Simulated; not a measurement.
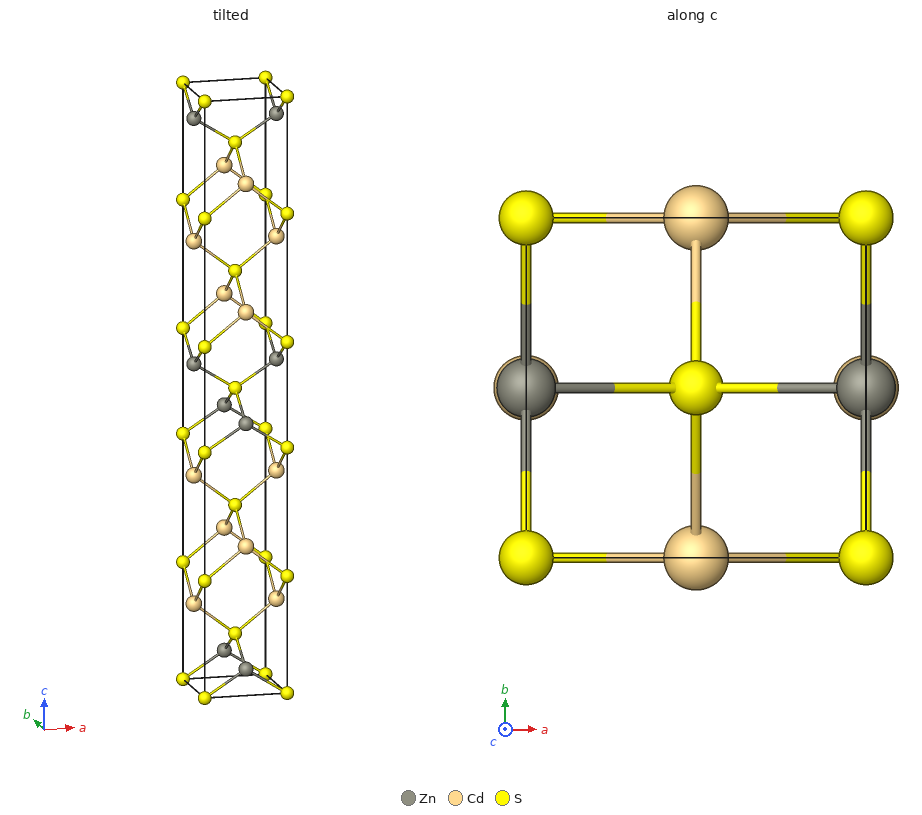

Ball-and-stick representation of a periodic structure, projected slightly off an axis and along the c axis. Atoms at the boundary of the conventional unit cell (the box) are drawn once for each face, edge or corner they touch.

Zn2Cd3S5, space group I-4m2 (No. 119), a = 4.033 Å, b = 4.033 Å, c = 28.960 Å, α = 90.00°, β = 90.00°, γ = 90.00°. It derives from a structure type filled with these elements by a generator (whether the compound takes this form wasn't checked). Earlier steps of the study, as a rule a relaxation of our own, may have changed the cell and positions, so they can lie some per cent off the listed ones. A calculation with the program used it as input.

This one geometry was computed with an electronic-structure code (DFT, plane waves, PAW) at three levels of theory: PBEsol, PBE and r2SCAN.

Which level gives the highest pressure at this volume, and what does that say about its equilibrium volume?

Answer. Highest: PBE (0.0 GPa), which points to the largest equilibrium volume. Lowest, with the smallest volume: PBEsol (-3.1 GPa). Levels within 0.5 GPa of each other can't be told apart.

How does the band gap change with the level of theory?

Answer. PBEsol: a gap of 1.14 eV, direct; PBE: a gap of 1.27 eV, direct; r2SCAN: a gap of 1.74 eV, direct.

Collect the results in a table.

Answer.
| level | cutoff (eV) | k-mesh of the run's cell | gap (eV) | pressure (GPa) |
| --- | --- | --- | --- | --- |
| PBEsol | 420 | 10×10×10 | 1.14 | -3.1 |
| PBE | 420 | 10×10×10 | 1.27 | 0.0 |
| r2SCAN | 500 | 10×10×10 | 1.74 | -1.7 |

Gaps are taken on the k-mesh, the band path or extra points of each run.

Wall times with 10 atoms in the input: PBEsol single point, 3.8 min; PBE single point, 4.7 min; r2SCAN single point, 6.5 min. They ran on 4 threads of Intel Xeon at 2.7 GHz. Launch command: `dft run input.yaml --threads 4 --pin off --max-ram 8192MiB --backend cpu --events-out ev --progress --plain --runs-dir out`. Each time covers all that its run computed. The hosts were shared, so the times are rough. The program was a development build.
